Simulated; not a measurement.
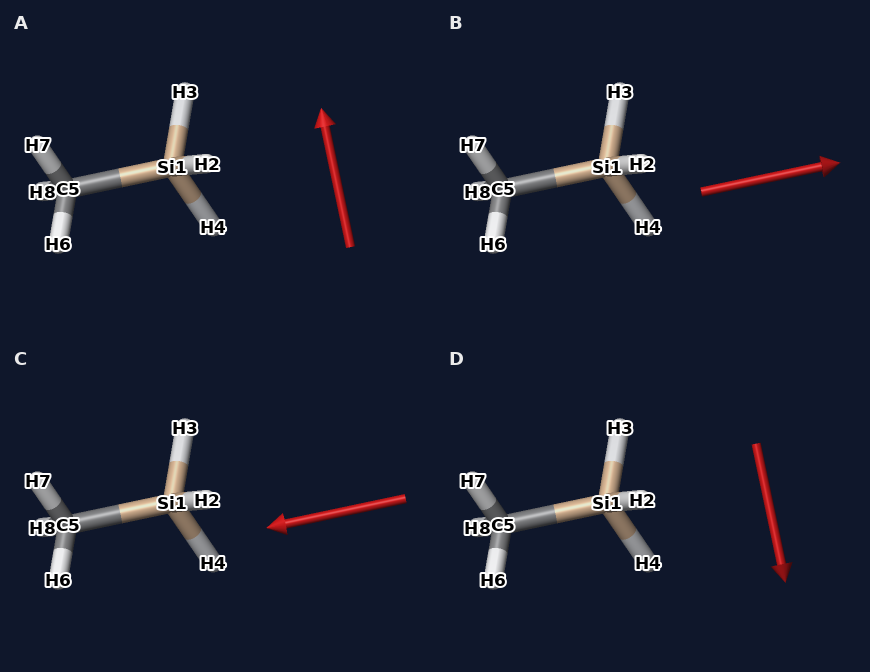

The same molecule four times, each with an arrow. The computed structure is the end point of a PBE0-D4/def2-TZVP optimisation. Method: RKS PBE0-D4/def2-TZVP.

**Which arrow points along the dipole moment, from the negative to the positive end?**

C. The dipole moment is 0.83 D; it points from the side of H2, H3, H4 to the side of H6, H7, H8 (the outermost atoms at the two ends).

Time and hardware: the PBE0-D4/def2-TZVP relaxation behind this (8 atoms in its input) took 2 s of wall time on 8 threads of Arm Neoverse V1. The host was shared, so the time is rough. The program was a development build.
